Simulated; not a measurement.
CH5BrOSi (SMILES O[SiH2]CBr)

The calculation's input:

```
crystal:
  periodic: [false, false, false]
  atoms:
    - {symbol: O, position_ang: [-0.543458, 1.828451, -0.358088]}
    - {symbol: Si, position_ang: [0.242472, 0.595076, 0.402684]}
    - {symbol: C, position_ang: [-0.293208, -1.074819, -0.265375]}
    - {symbol: Br, position_ang: [0.670716, -2.408938, 0.776816]}
    - {symbol: H, position_ang: [-0.185784, 2.152962, -1.184726]}
    - {symbol: H, position_ang: [-0.131811, 0.669921, 1.831166]}
    - {symbol: H, position_ang: [1.713040, 0.705613, 0.219264]}
    - {symbol: H, position_ang: [-1.355276, -1.274151, -0.130071]}
    - {symbol: H, position_ang: [-0.028092, -1.240515, -1.308870]}
basis:
  gaussian: {orbitals: def2-TZVPP}
hamiltonian: {xc: pbe0, dispersion: d4}
output: {orbitals: {seedname: orbitals}}
```

Launched as:

```sh
dft run in.yaml --threads 4 --pin off --events-out ev --progress --plain --max-ram 10444MiB
```

Geometry: PBE0-D4/def2-TZVP.

These are results of RKS PBE0-D4/def2-TZVPP, not measurements.

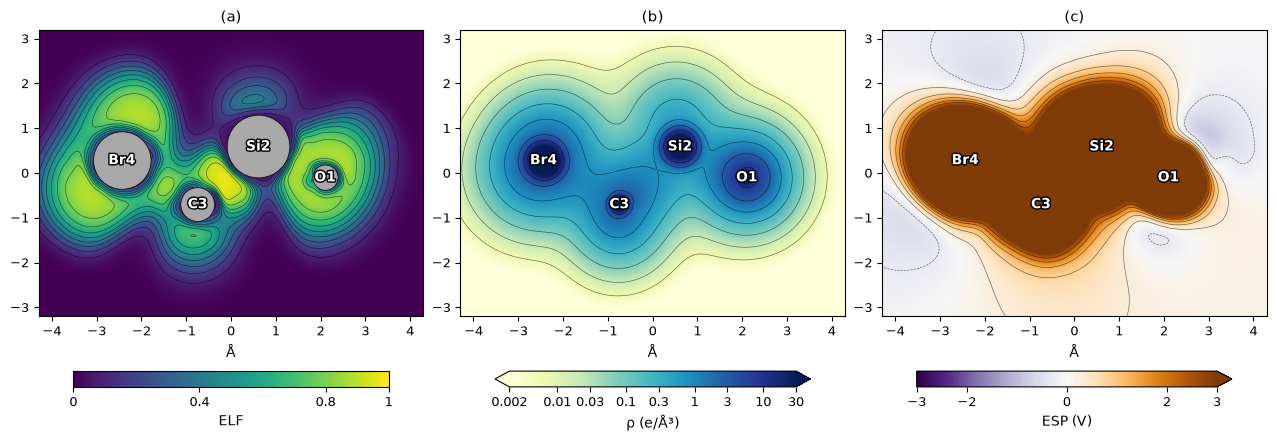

Figure 1. (a) electron localisation function; (b) total electron density; (c) molecular electrostatic potential on the plane of atoms Si2, C3 and Br4. Grey discs cover the atomic cores in the ELF map.

Q: What does the map show?

A:
- The plane passes through O, Si, C and Br nuclei.
- Si–O (1.65 Å): the density is about 1.2 e/Å³ at the midpoint; the ELF peaks at about 0.85 between the atoms (a shared but strongly polarised pair).
- C–Si (1.88 Å): the density is about 0.98 e/Å³ at the midpoint; the ELF peaks at about 1 between the atoms: localised, covalent bonding.
- C–Br (1.95 Å): ρ at the midpoint is about 1 e/Å³; the ELF peaks at about 0.85 between the atoms (localised, covalent bonding).
- The ELF also peaks beside O1 and Br4, away from the bonds: lone-pair regions.
- In this plane, outside the dense part of the molecule, the potential is most negative (−0.8 V) near O1.

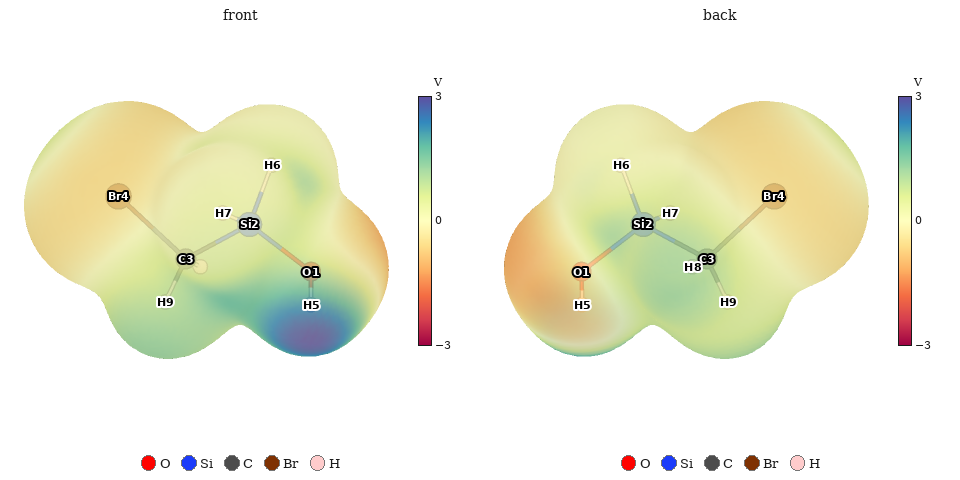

Figure 2. The electrostatic potential painted on the density surface at 0.002 e/bohr³, seen from the front and from behind; red is negative and blue positive.

Q: Describe the electrostatic potential map.

A: The most negative region (about −1.2 V) lies over O1, the most positive (about +2.8 V) over H5. Br4 shows a σ-hole: about +0.6 V at the tip opposite its bond, against about −0.5 V on its flanks. O1 is a likely acceptor of a hydrogen bond.

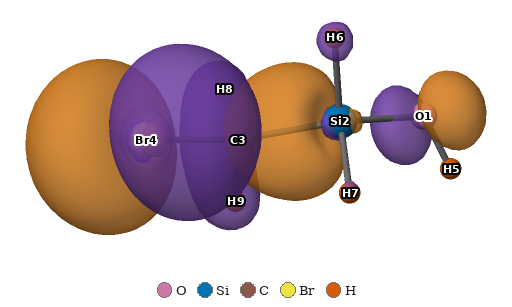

Figure 3. One frontier orbital at ±0.08 Å⁻³ᐟ² (orange and purple are the two phases), seen from one side.

Q: Which orbital is it: HOMO or LUMO?

A: The HOMO, at −7.80 eV. By Hirshfeld shares it lies mainly on Br4 (about 70 %), C3 (about 15 %) and Si2 (about 10 %); largely a lone pair of Br4.

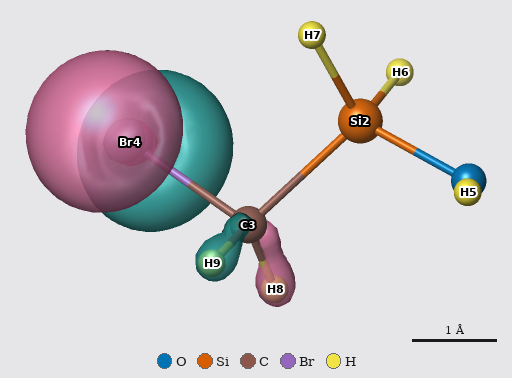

Figure 4. The HOMO−1 at ±0.2 Å⁻³ᐟ² (teal and pink are the two phases), seen at a tilt.

Q: Where does this orbital lie, and at what energy?

A: Its weight (Hirshfeld) is mainly on Br4 (about 90 %); largely a lone pair of Br4. Its energy is −8.08 eV.

A run of the PBE0-D4/def2-TZVPP single point behind this (9 atoms in its input) took 2.3 s of wall time on 4 threads of Intel Xeon 6975P-C. The host was shared with other jobs. The program was a development build.
